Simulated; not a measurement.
# Energy of ThGe along an even scaling of the cell

System: ThGe (Pm-3m, 2 atoms in the cell).
Method: DFT PBE, scalar-relativistic, plane waves, PAW, no spin polarisation.

The 5 runs differ only in the geometry, by an even scaling of the cell at fixed fractional positions. The structure was built on a prototype by a generator; it need not be a known phase.

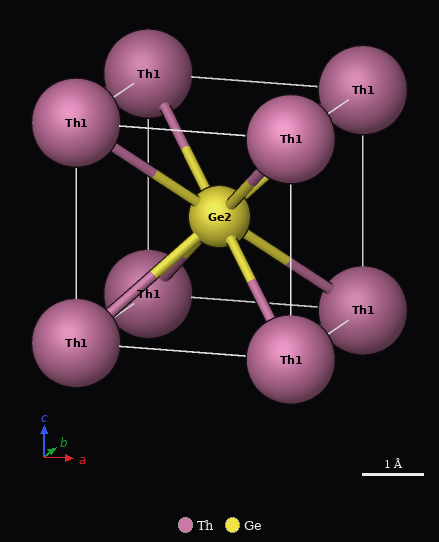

Figure 1. The structure of run 3 (ball-and-stick view of the cell of the calculation, seen slightly off an axis; atoms are numbered from 1 in the order of the input).

### Input of run 3
```yaml
crystal:
  lattice:
    - [3.7673246203, 0.0, 0.0]
    - [0.0, 3.7673246203, 0.0]
    - [0.0, 0.0, 3.7673246203]
  atoms:
    - { symbol: Th, position: [0.0, 0.0, 0.0] }
    - { symbol: Ge, position: [0.5, 0.5, 0.5] }
basis:
  ecutwfc: 420
  ecutrho_ratio: 4
kpoints:
  mp_grid: { grid: [10, 10, 10] }
hamiltonian:
  xc: pbe
scf:
  occupations: { method: gaussian, width: 0.05 }
output:
  forces: true
  stress: true
  eigenvalues: true
```

Run 4 differs from it as follows:
```diff
-    - [3.7673246203, 0.0, 0.0]
-    - [0.0, 3.7673246203, 0.0]
-    - [0.0, 0.0, 3.7673246203]
+    - [3.7820016833, 0.0, 0.0]
+    - [0.0, 3.7820016833, 0.0]
+    - [0.0, 0.0, 3.7820016833]
```

### Results, with one run withheld

| run | volume per atom (Å³) | free energy per atom, from the lowest run given (meV) | pressure (GPa) |
| --- | --- | --- | --- |
| 1 | 25.985 | 0.00 | −3.13 |
| 2 | 26.000 | 0.30 | −3.18 |
| 3 | 26.734 | 19.33 | −5.08 |
| 4 | 27.048 | ? | ? |
| 5 | 27.484 | 47.11 | −6.75 |

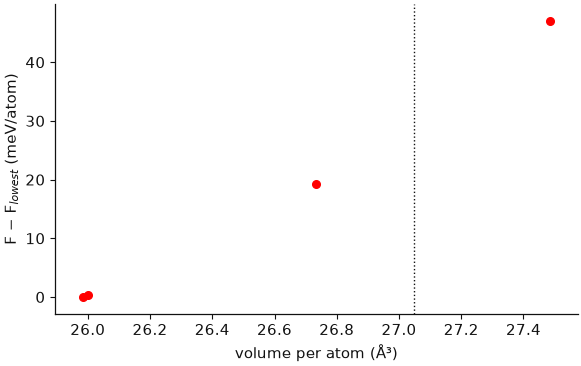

Figure 2. Free energy per atom of the runs given; the dotted line marks run 4.

Estimate the energy of run 4 from the others.

A quadratic polynomial in V^(−2/3) (the Birch–Murnaghan form), fitted to the 4 runs given, misses them by under 0.01 meV per atom. With x = V^(−2/3) − 0.11239 Å⁻², it reads F = 13.479 − 10182 x + 1.0887e+06 x² (meV per atom). At run 4 it gives 30.01 meV per atom, and the run itself gives 29.99. The slope of the fit gives a pressure −dF/dV of −5.81 GPa there, and the run prints −5.81 GPa. The fit has no minimum inside this range.

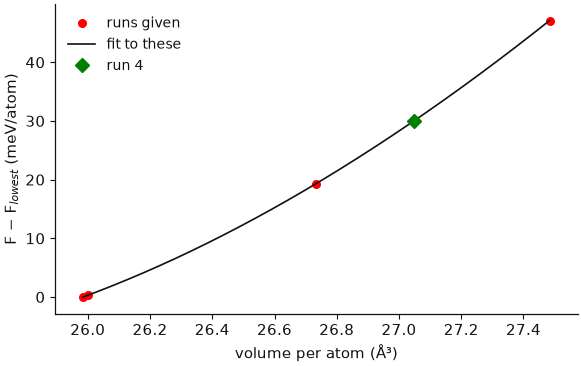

Figure 3. The fit and the withheld run.

### Output, shortened to warnings, some set-up lines, iterations and results (run 4)
```
Basis set: ecut = 420 eV, 1021 PW (Γ), exchange–correlation on 54×54×54 points (8 copies of the dense FFT grid, shifted against one another)
Symmetry: 48 space group operations
k-points: 56 of 1000
Initial density: superposition of atomic densities (neutral atoms: chi_scale 0, normalization atom), corrected by the library's trained network
[...]
SCF iter   1: F=—  HF=-17529.583933 eV  |F-HF|=—  |Δ(HF+E_count)|=         —  Δρ=3.62e-3  dr2=5.44e-3  ethr=1.77e-3  ⟨swp⟩=4.1  Hψ=3862  notcnv=0
SCF iter   2: F=—  HF=-17529.584314 eV  |F-HF|=—  |Δ(HF+E_count)|=   3.82e-4  Δρ=2.22e-3  dr2=2.22e-3  ethr=2.09e-5  ⟨swp⟩=1.8  Hψ=1553  notcnv=0
SCF iter   3: F=—  HF=-17529.584506 eV  |F-HF|=—  |Δ(HF+E_count)|=   1.91e-4  Δρ=3.39e-4  dr2=3.47e-5  ethr=8.55e-6  ⟨swp⟩=2.4  Hψ=1584  notcnv=0  defer=1
SCF iter   4: F=—  HF=-17529.584486 eV  |F-HF|=—  |Δ(HF+E_count)|=   1.96e-5  Δρ=1.30e-4  dr2=7.79e-6  ethr=1.33e-7  ⟨swp⟩=2.0  Hψ=1657  notcnv=0  defer=1
SCF iter   5: F=—  HF=-17529.584483 eV  |F-HF|=—  |Δ(HF+E_count)|=   2.74e-6  Δρ=4.02e-5  dr2=8.56e-7  ethr=3.00e-8  ⟨swp⟩=2.0  Hψ=1621  notcnv=0  defer=1
SCF iter   6: F=-17529.584484 eV  HF=-17529.584484 eV  |F-HF|=1.68e-8  |Δ(HF+E_count)|=   1.78e-7  Δρ=1.02e-5  dr2=3.85e-8  ethr=3.85e-10  ⟨swp⟩=6.1  Hψ=4429  notcnv=0
SCF 1 converged in 6 iterations: F = -17529.584484 eV  dr2 = 3.85e-8
SCF converged after 6 iterations
Free energy (F): -17529.584484 eV
Harris-Foulkes:  -17529.584484 eV  (|F-HF|=1.68e-8)
Internal energy: -17529.581720 eV  (E = F + TS)
E sigma→0 (E₀):  -17529.583102 eV
Entropy (-TS):   -0.002763 eV (-1.382 meV/atom)
Fermi energy:    12.954044 eV
--- Per-component energies (eV) ---
  E_band       = -112.329534
  E_kinetic    = 333.356043
  E_local      = -2693.938105  (includes V_loc(G=0)·N_el)
  E_nonlocal   = 575.617668
  E_hartree    = 1135.386489
  E_xc         = -463.026569
  E_vxc        = -240.357505  (∫ρ·V_xc dr)
  E_paw        = -14067.552680  (= ΣΔE_a)
  E_vpaw       = -357.785618  (= ΣTr[D̂ρ^β])
  E_aug_tail   = 0.000343  (compensation charges beyond the density's cutoff)
  E_ewald      = -2349.424910
  E_smearing   = -0.002763  (= −TS)
  E_closure    = 0.000000  (closes the sum)
  Σ components = -17529.584484   (vs F -17529.584484, Δ=0.00e0)
--- Forces (eV/Å), atoms counted from 1 ---
  atom   1  Th    -0.00000000    -0.00000000     0.00000000
  atom   2  Ge     0.00000000     0.00000000    -0.00000000
  max |Σ_I F_I| component: 3.36e-29 eV/Å
--- Stress (GPa, compression-positive) ---
       -5.811407       0.000000       0.000000
        0.000000      -5.811407       0.000000
        0.000000       0.000000      -5.811407
  P = ⅓ Tr σ = -5.8114 GPa (-58.114 kbar)
```

Notes: Spin–orbit coupling is left out, which matters for Th.

Run times: 5 timed runs behind this (PBE single point; inputs of 2 atoms) needed 4.8 to 6.8 s of wall time each (median 6.4 s), on 2 threads (processor not recorded). The program was a development build.
